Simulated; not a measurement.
# Simulated STM of Pd(110)-(2x1)-S added row, part 2 of 3

Wanted: filled- and empty-state images of Pd(110)-(2x1)-S added row.

Plane-wave DFT, LDA, built-in PAW (the session's first sound run).

So far, work function, upper face (eV): step 2 (relaxation) 5.28.

**3. Images and spectra**

This step: plane-wave DFT, LDA, built-in PAW; Tersoff-Hamann images.

In the Tersoff-Hamann model the current follows the density of the states between the Fermi level and the bias, at the tip's place. That density is a faint tail, so the mesh is dense, empty bands are added and converged tightly, and narrow windows give the spectrum.

File input.yaml:

```yaml
crystal:
  lattice:
    - [3.89, 0.0, 0.0]
    - [0.0, 5.5012907576, 0.0]
    - [0.0, 0.0, 23.4012907576]
  atoms:
    - { symbol: Pd, position: [0.0, 0.0, 0.3632278274] }
    - { symbol: Pd, position: [0.0, 0.5, 0.3632278274] }
    - { symbol: Pd, position: [0.5, 0.25, 0.4219990594] }
    - { symbol: Pd, position: [0.5, 0.75, 0.4219990594] }
    - { symbol: Pd, position: [0.0, 0.0, 0.4735990317] }
    - { symbol: Pd, position: [0.0, 0.5, 0.4812981091] }
    - { symbol: Pd, position: [0.5, 0.2592350251, 0.5380630128] }
    - { symbol: Pd, position: [0.5, 0.7407649749, 0.5380630128] }
    - { symbol: Pd, position: [0.0, 0.0, 0.5835085482] }
    - { symbol: S, position: [0.5, 0.0, 0.6218413002] }
kpoints:
  mp_grid: { grid: [16, 12, 1] }
hamiltonian:
  xc: lda
scf:
  occupations: { method: fermi_dirac, width: 0.05 }
  convergence: { dr2_threshold: 1.0e-09 }
  n_extra_bands: 22
efield:
  axis: 3
  dipole_correction: true
  ramp_position: 0.97
  ramp_width: 0.06
output:
  band_densities:
    - { e_range: [-0.05, 0] }
    - { e_range: [-0.4, 0] }
    - { e_range: [-1.2, 0] }
    - { e_range: [0, 0.05] }
    - { e_range: [0, 0.4] }
    - { e_range: [0, 1.2] }
    - { e_range: [-2.0, -1.8] }
    - { e_range: [-1.8, -1.6] }
    - { e_range: [-1.6, -1.4] }
    - { e_range: [-1.4, -1.2] }
    - { e_range: [-1.2, -1.0] }
    - { e_range: [-1.0, -0.8] }
    - { e_range: [-0.8, -0.6] }
    - { e_range: [-0.6, -0.4] }
    - { e_range: [-0.4, -0.2] }
    - { e_range: [-0.2, 0.0] }
    - { e_range: [0.0, 0.2] }
    - { e_range: [0.2, 0.4] }
    - { e_range: [0.4, 0.6] }
    - { e_range: [0.6, 0.8] }
    - { e_range: [0.8, 1.0] }
    - { e_range: [1.0, 1.2] }
    - { e_range: [1.2, 1.4] }
    - { e_range: [1.4, 1.6] }
    - { e_range: [1.6, 1.8] }
    - { e_range: [1.8, 2.0] }
  band_residual_tolerance: 0.0001
  dos: { projected: true, e_range: [-5, 4] }
  write_potential: true
  write_density: true
  volumetric_format: npy
```

Command:

```bash
$ dft run input.yaml --threads 4 --pin off --max-ram 6144MiB --backend cpu --events-out ev --progress --plain --runs-dir out
```

Numbers of over 12 decimals in the logs are rounded to 6 here.

Log:

```text
[...]
Crystal: 10 atoms, lattice volume = 500.788 Å³
Basis set: ecut = 420 eV, 9841 PW (Γ)
Bands: 106, of which v1, the nominal top of the filled ones, is band 84 counted from 1 (83 counted from 0)
Symmetry: 4 space group operations
[...]
k-points: 63 of 192
[...]
SCF iter   1: F=—  HF=-62466.760999 eV  |F-HF|=—  |Δ(HF+E_count)|=         —  Δρ=9.06e-3  dr2=7.25e-1  ethr=1.77e-3  p=-0.041 e·Å  D=-1.49e-2 V/Å  ΔV_dip=0.35 eV  dr2_dipole=9.61e-2  V_vac-E_F(+/−)=5.18/4.83 eV  ⟨swp⟩=8.3  Hψ=32386  notcnv=0  defer=462
[...]
SCF iter  15: F=-62466.668413 eV  HF=-62466.668413 eV  |F-HF|=2.91e-10  |Δ(HF+E_count)|=  9.31e-10  Δρ=1.69e-7  dr2=2.37e-10  ethr=1.00e-12  p=-0.017 e·Å  D=-6.26e-3 V/Å  ΔV_dip=0.15 eV  dr2_dipole=2.18e-14  V_vac-E_F(+/−)=5.25/5.11 eV  ⟨swp⟩=24.1  Hψ=31192  notcnv=0
SCF 1 converged in 15 iterations: F = -62466.668413 eV  dr2 = 2.37e-10
[...]
SCF converged after 15 iterations
Free energy (F): -62466.668413 eV
[...]
Internal energy: -62466.519505 eV  (E = F + TS)
E sigma→0 (E₀):  -62466.593959 eV
Entropy (-TS):   -0.148908 eV (-14.891 meV/atom)
Fermi energy:    1.811073 eV
Dipole field:    D = -0.006259 V/Å  (p = -0.017322 e·Å, saw-weighted, corrected)
Work function:   Φ+ = 5.2537 eV   Φ− = 5.1072 eV
[...]
--- Band table (eV; the first three rows and the last of 63) ---
  k-point 0: bands = [... 80 lower, 1.7167, 1.7265, 1.8854, 1.9372, 2.0359, 2.4316, 2.9242, 3.7595, ... 18 higher]
  k-point 1: bands = [... 80 lower, 1.6666, 1.7088, 1.8739, 1.9264, 1.9706, 2.4324, 2.9806, 3.4481, ... 18 higher]
  k-point 2: bands = [... 80 lower, 1.6082, 1.6685, 1.8030, 1.8296, 1.9421, 2.3796, 2.8458, 3.0947, ... 18 higher]
  k-point 62: bands = [... 80 lower, 1.2145, 1.2890, 1.4875, 1.5025, 2.0757, 2.4259, 2.7200, 2.7932, ... 18 higher]
--- Band densities, each state counted as filled ---
  window                                       electrons  max residual (eV)  cut levels
  e_range: [-0.05, 0]                           1.145833             3.3e-6           0
  e_range: [-0.4, 0]                            7.906250             3.3e-6           0
  e_range: [-1.2, 0]                           22.197917             3.3e-6           0
  e_range: [0, 0.05]                            0.906250             8.4e-6           0
  e_range: [0, 0.4]                             3.989583             2.2e-5           0
  e_range: [0, 1.2]                             6.927083             4.4e-5           0
  e_range: [-2, -1.8]                           2.843750             2.6e-6           0
  e_range: [-1.8, -1.6]                         4.135417             2.3e-6           0
  e_range: [-1.6, -1.4]                         4.333333             2.3e-6           0
  e_range: [-1.4, -1.2]                         3.447917             2.5e-6           0
  e_range: [-1.2, -1]                           3.250000             2.3e-6           0
  e_range: [-1, -0.8]                           3.208333             2.1e-6           0
  e_range: [-0.8, -0.6]                         3.864583             2.2e-6           0
  e_range: [-0.6, -0.4]                         3.968750             2.5e-6           0
  e_range: [-0.4, -0.2]                         3.656250             2.8e-6           0
  e_range: [-0.2, 0]                            4.250000             3.3e-6           0
  e_range: [0, 0.2]                             2.427083             1.3e-5           0
  e_range: [0.2, 0.4]                           1.562500             2.2e-5           0
  e_range: [0.4, 0.6]                           0.989583             3.8e-5           0
  e_range: [0.6, 0.8]                           0.708333             4.4e-5           0
  e_range: [0.8, 1]                             0.531250             2.1e-5           0
  e_range: [1, 1.2]                             0.708333             2.8e-5           0
  e_range: [1.2, 1.4]                           0.635417             3.1e-5           0
  e_range: [1.4, 1.6]                           0.468750             1.5e-5           0
  e_range: [1.6, 1.8]                           0.656250             1.5e-5           0
  e_range: [1.8, 2]                             0.364583             2.9e-5           0
```

The job ended after 2.9 min (4 threads of AMD EPYC 7R43, shared host; peak memory 3.6 GiB; 11 min of CPU time).

Numbers from this step:

```
energy at zero smearing        : -62466.5940 eV
work function, upper face      : 5.254 eV
work function, lower face      : 5.107 eV
dipole along the normal        : -0.01732 e·Å
decay constant at -0.05 V      : 1.387 Å⁻¹
decay constant at -0.4 V       : 1.427 Å⁻¹
decay constant at -1.2 V       : 1.417 Å⁻¹
decay constant at +0.05 V      : 1.390 Å⁻¹
decay constant at +0.4 V       : 1.402 Å⁻¹
decay constant at +1.2 V       : 1.268 Å⁻¹
step between the vacuum levels : 0.1465 eV
```

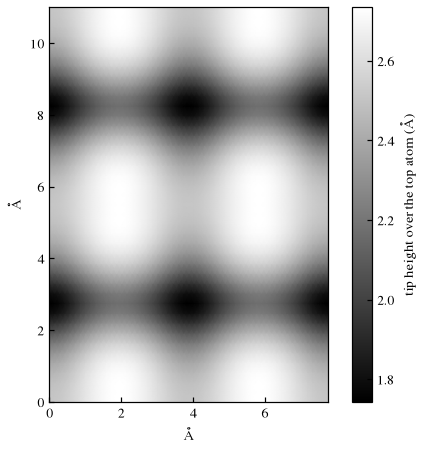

Tip height over the top atom over a1 and a2. Constant current at the density 4.768e-06 e/Å^3, sample bias -0.05 V. The cell is repeated, with its origin at the lower left corner.

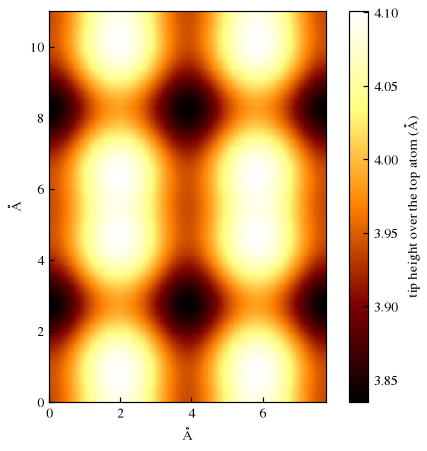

Tip height over the top atom over a1 and a2. Constant current at the density 6.697e-08 e/Å^3, sample bias -0.05 V. The cell is repeated, with its origin at the lower left corner.

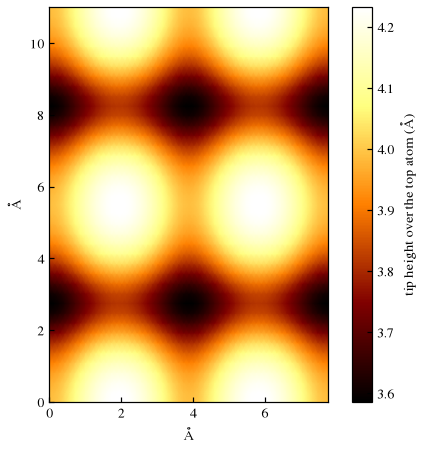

Tip height over the top atom over a1 and a2. Constant current at the density 3.806e-07 e/Å^3, sample bias -0.4 V. The cell is repeated, with its origin at the lower left corner.

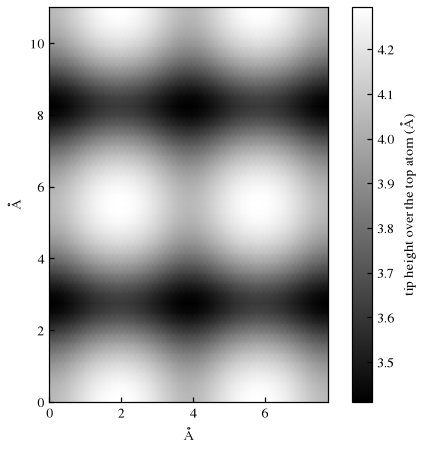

Tip height over the top atom over a1 and a2. Constant current at the density 1.418e-06 e/Å^3, sample bias -1.2 V. The cell is repeated, with its origin at the lower left corner.

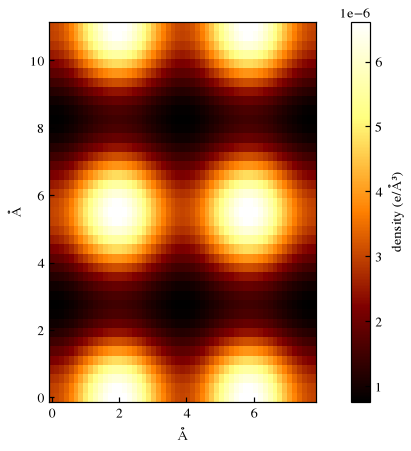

Density over a1 and a2. Constant height 4 Å over the top atom, sample bias +1.2 V. The cell is repeated, with its origin at the lower left corner.

Table of local density of states 4 A over the top atom by energy, zero at the Fermi level; values in e/(Å³ eV):

```
energy (eV)  mean over the cell  over S (atom 10)  over Pd (atom 9)
      -1.90              3.5e-7            9.3e-7            2.9e-7
      -1.70              1.0e-6            3.3e-6            4.3e-7
      -1.50              7.8e-7            2.3e-6            5.4e-7
      -1.30              6.5e-7            2.0e-6            4.5e-7
      -1.10              8.1e-7            2.1e-6            8.6e-7
      -0.90              1.3e-6            3.4e-6            1.5e-6
      -0.70              2.0e-6            5.4e-6            2.4e-6
      -0.50              1.1e-6            2.8e-6            1.6e-6
      -0.30              7.8e-7            2.0e-6            7.4e-7
      -0.10              1.1e-6            2.0e-6            1.1e-6
      -0.03              1.3e-6            1.8e-6            1.1e-6
       0.03              1.5e-6            2.9e-6            8.3e-7
       0.10              1.3e-6            2.5e-6            7.6e-7
       0.30              2.1e-6            3.8e-6            1.2e-6
       0.50              4.2e-6            1.0e-5            4.5e-6
       0.70              4.1e-6            1.0e-5            5.3e-6
       0.90              1.1e-6            2.6e-6            1.4e-6
       1.10              1.7e-6            4.2e-6            1.9e-6
       1.30              8.5e-6            2.1e-5            1.3e-5
       1.50              3.7e-6            8.4e-6            5.3e-6
       1.70              2.8e-6            6.0e-6            3.6e-6
       1.90              2.4e-6            3.2e-6            3.1e-6
```

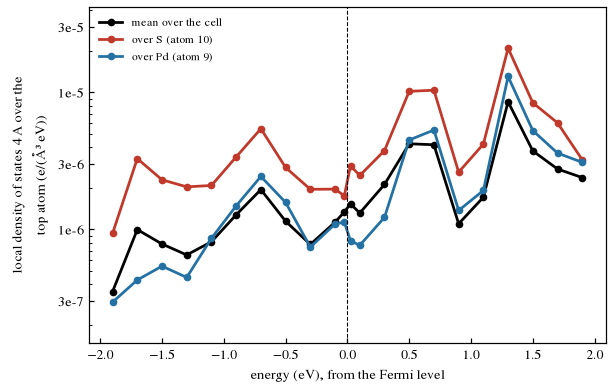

Local density of states 4 A over the top atom, plotted against energy.

States from 0 to 0.4 eV. The planar mean of the window's density by height over the top atom:

```
height over the top atom (Å)  planar mean of the window's density (e/Å³)
                        1.50                                      9.4e-4
                        1.75                                      4.6e-4
                        2.00                                      2.2e-4
                        2.25                                      1.1e-4
                        2.50                                      5.1e-5
                        2.75                                      2.5e-5
                        3.00                                      1.2e-5
                        3.25                                      5.8e-6
                        3.50                                      2.8e-6
                        3.75                                      1.4e-6
                        4.00                                      6.9e-7
                        4.25                                      3.4e-7
                        4.50                                      1.7e-7
                        4.75                                      8.7e-8
                        5.00                                      4.4e-8
                        5.25                                      2.2e-8
                        5.50                                      1.2e-8
                        5.75                                      5.9e-9
                        6.00                                      3.1e-9
                        6.25                                      1.6e-9
                        6.50                                     8.3e-10
                        6.75                                     4.3e-10
                        7.00                                     2.3e-10
```

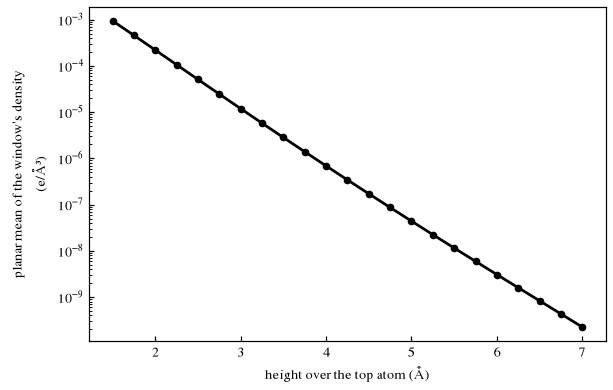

Planar mean of the window's density against height over the top atom.

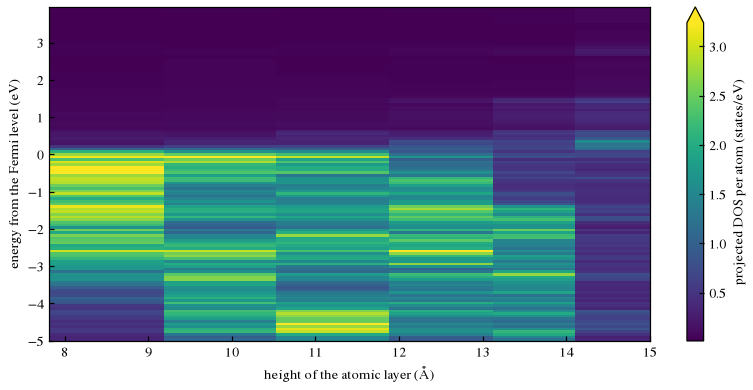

Projected DOS per atom over height of the atomic layer and energy from the Fermi level. Layers: Pd2 Pd2 Pd2 Pd2 Pd S from below.

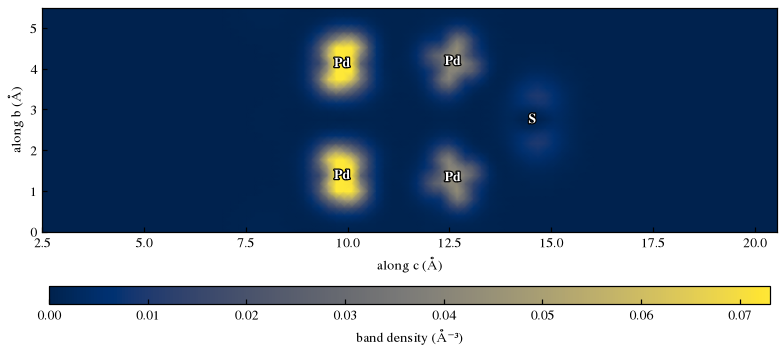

Band density in the cb plane at fractional x = 0.500, with atoms of Pd and S within 0.2 Å of it. The map starts off the cell's origin, so that atoms lie inside it. The far vacuum is left out of the map.

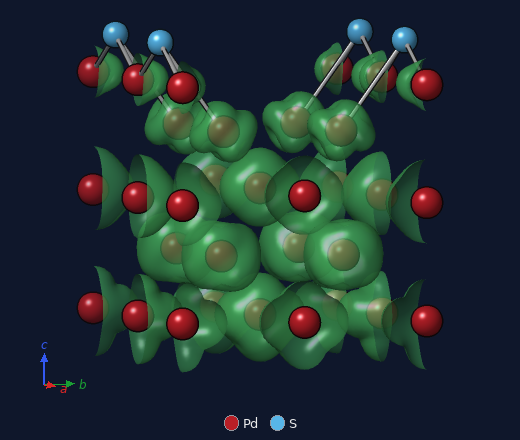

Surface of band density = 0.015 Å⁻³, which holds about 70 % of the integral of its size. 2×1×1 cells are drawn.

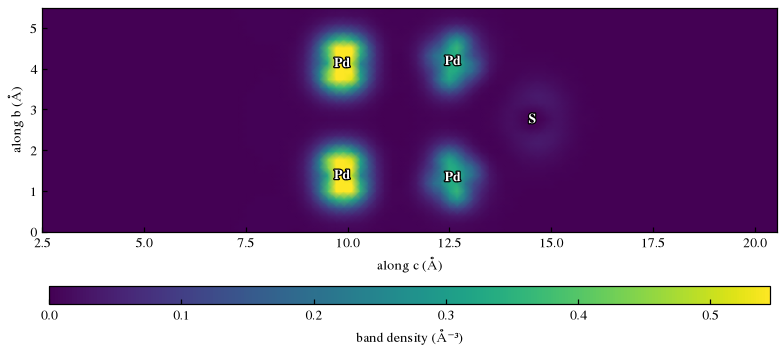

Band density in the cb plane at fractional x = 0.500, with atoms of Pd and S within 0.2 Å of it. The map starts off the cell's origin, so that atoms lie inside it. The far vacuum is left out of the map.

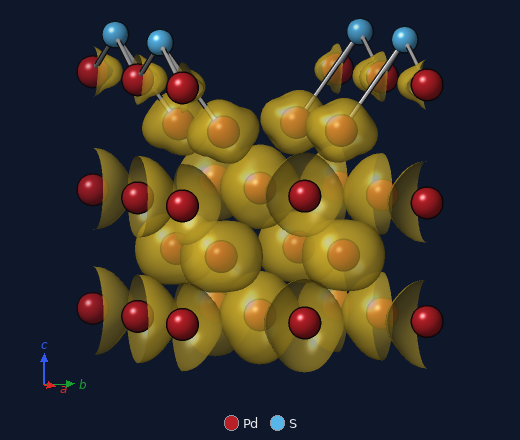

Surface of band density = 0.098 Å⁻³, which holds about 70 % of the integral of its size. 2×1×1 cells are drawn.

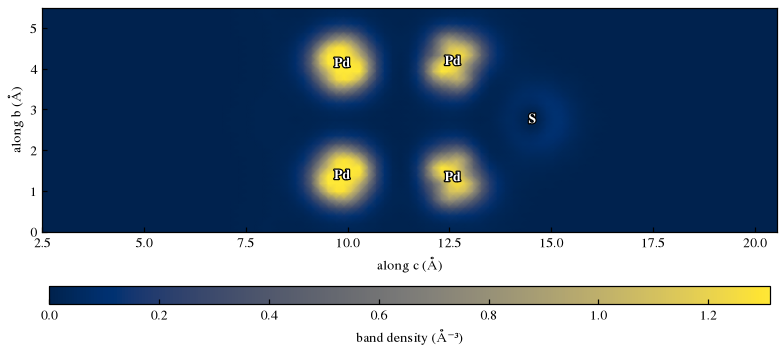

Band density in the cb plane at fractional x = 0.500, with atoms of Pd and S within 0.2 Å of it. The map starts off the cell's origin, so that atoms lie inside it. The far vacuum is left out of the map.

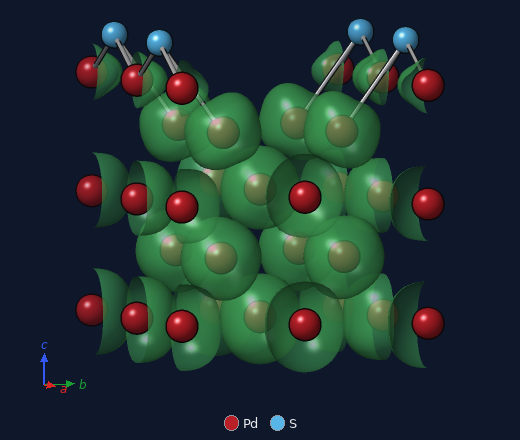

Surface of band density = 0.24 Å⁻³, which holds about 70 % of the integral of its size. 2×1×1 cells are drawn.

By hand: a state at energy E under a flat barrier decays with κ = 0.512 √(barrier in eV) Å⁻¹. For the window at +0.05 V the mean barrier is 5.25 − (+0.03) = 5.23 eV, so κ = 1.17 Å⁻¹ for states at the zone centre; the fit gives 1.39 Å⁻¹. It is larger, as for states with momentum along the surface, which decay faster.

Over the biases and setpoints the corrugation runs from 0.27 to 1.0 Å.

[end of part 2 of 3]

[Logs are printed without paths, hosts, clocks, repeated set-up lines and the standing remarks that a program may print on its own settings, such as how far it seeks lower states.]

[Hosts, paths, dates, database ids (printed as entryN), source tags and the programs' standing remarks are cut or masked in the printed files.]
